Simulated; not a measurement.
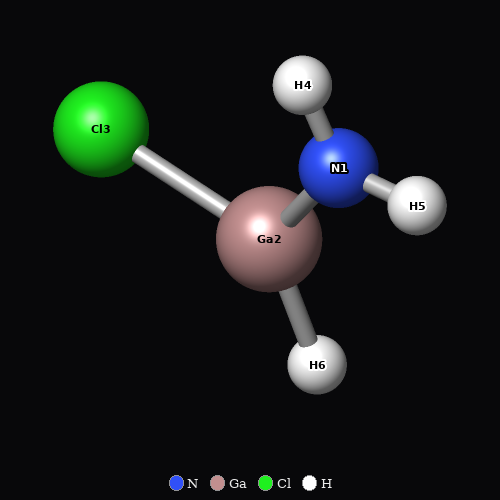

The system is ClGaH₃N (SMILES [NH2][GaH][Cl]) with the probe Br-; the picture shows it without the atoms that are moved over the map. 
- The probe is moved over a plane parallel to the molecule's main plane, 3.10 Å above it.
- Coordinates scanned: (1) x of the probe's Br atom; (2) y of the probe's Br atom.
- Nothing is relaxed (molecule and probe rigid).
- The scan uses an 11 × 11 grid.
- Energies are in eV, from the lowest grid point.
- Theory: RKS PBE0-D4/def2-SVPD.

Range: x of the probe's Br atom from −3.65 to 3.65 Å; y of the probe's Br atom from −3.65 to 3.65 Å.

> What landscape does the calculation give?

The lowest grid point is at x of the probe's Br atom = 0.00 Å, y of the probe's Br atom = −0.73 Å [nearest 1 Ga at 3.10 Å]. The bottom of the well lies between grid points, at about x of the probe's Br atom = 0.19 Å, y of the probe's Br atom = −1.06 Å, about 0.031 eV lower on the interpolated surface. It is the only kind of minimum in the scanned range. The highest grid point, x of the probe's Br atom = −2.19 Å, y of the probe's Br atom = 0.73 Å [nearest 1 Cl at 3.16 Å], lies 0.95 eV above the lowest. Fitted over the points near the minimum, the curvatures are about 0.38 and 0.44 eV/Å² along the soft and the stiff direction.

| y of the probe's Br atom ↓, x of the probe's Br atom → | −3.65 | −2.92 | −2.19 | −1.46 | −0.73 | 0.00 | 0.73 | 1.46 | 2.19 | 2.92 | 3.65 |
| --- | --- | --- | --- | --- | --- | --- | --- | --- | --- | --- | --- |
| 3.65 | 0.86 | 0.85 | 0.82 | 0.79 | 0.74 | 0.69 | 0.64 | 0.61 | 0.59 | 0.59 | 0.59 |
| 2.92 | 0.86 | 0.85 | 0.83 | 0.78 | 0.72 | 0.65 | 0.60 | 0.57 | 0.55 | 0.55 | 0.55 |
| 2.19 | 0.87 | 0.86 | 0.85 | 0.79 | 0.70 | 0.62 | 0.58 | 0.56 | 0.54 | 0.52 | 0.52 |
| 1.46 | 0.88 | 0.89 | 0.90 | 0.83 | 0.68 | 0.57 | 0.56 | 0.59 | 0.57 | 0.52 | 0.50 |
| 0.73 | 0.89 | 0.92 | 0.95 | 0.84 | 0.59 | 0.43 | 0.47 | 0.58 | 0.59 | 0.52 | 0.47 |
| 0.00 | 0.88 | 0.90 | 0.90 | 0.72 | 0.40 | 0.19 | 0.26 | 0.44 | 0.52 | 0.48 | 0.45 |
| −0.73 | 0.85 | 0.83 | 0.75 | 0.52 | 0.19 | 0.00 | 0.06 | 0.25 | 0.38 | 0.41 | 0.43 |
| −1.46 | 0.82 | 0.76 | 0.63 | 0.41 | 0.15 | 0.01 | 0.04 | 0.17 | 0.30 | 0.38 | 0.43 |
| −2.19 | 0.79 | 0.72 | 0.60 | 0.44 | 0.27 | 0.17 | 0.17 | 0.24 | 0.33 | 0.40 | 0.46 |
| −2.92 | 0.78 | 0.72 | 0.63 | 0.51 | 0.41 | 0.34 | 0.33 | 0.36 | 0.41 | 0.46 | 0.50 |
| −3.65 | 0.77 | 0.73 | 0.66 | 0.59 | 0.52 | 0.47 | 0.45 | 0.46 | 0.49 | 0.52 | 0.55 |

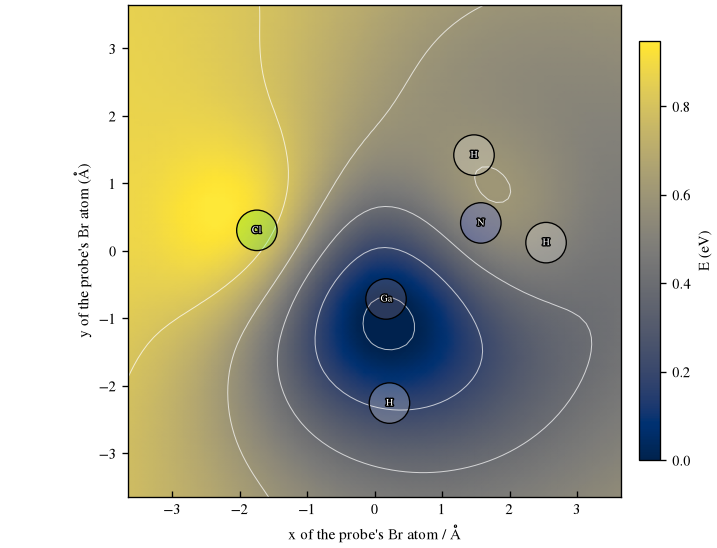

Drawn: a smooth colour map with a few white contour lines, labelled circles for the molecule's atoms, projected on the plane. Between grid points the surface is interpolated.

Time for the 121 points that were run: 25 min on 1 thread of Arm Neoverse V2, on a shared host.
